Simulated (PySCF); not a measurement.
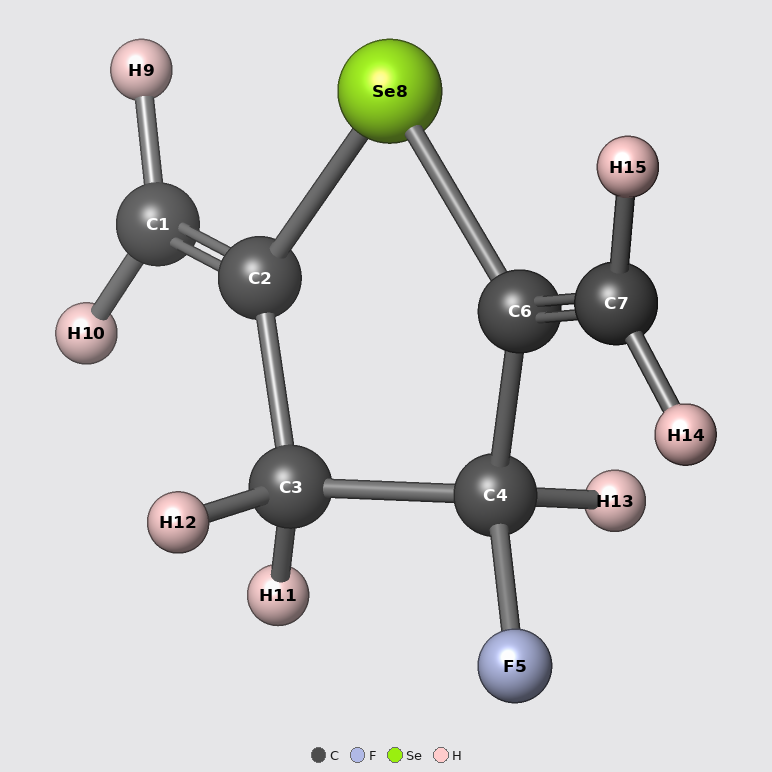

The computed structure is the end point of a GFN2-xTB optimisation. No frequency run is at hand to confirm it as a minimum. Properties computed with B3LYP/pcJ-1 (pcSseg-1 on Se) indirect spin-spin coupling, non-relativistic, gas phase (PySCF 2.14.0). Isotopes: 13C, 19F, 1H.

Give the spin–spin coupling constants of these pairs, with the number of bonds between them: C3/F5, F5/C6, C2/F5, F5/C7, F5/H11.

| pair | bonds apart | J (Hz) |
| --- | --- | --- |
| C3, F5 | 2 | 18.7 |
| F5, C6 | 2 | 11.5 |
| C2, F5 | 3 | 12.9 |
| F5, C7 | 3 | 9.2 |
| F5, H11 | 3 | −0.7 |

Density functionals are unreliable for couplings to fluorine, so those rows may be far off.

The geometry is semi-empirical. Around Se such bond lengths and angles can be off by a tenth of an ångström or more and by several degrees, and values that hang on the shape move with them.

Timing: the PySCF run behind this (15 atoms in its input) took 3.2 min of wall time on one thread (processor not recorded).
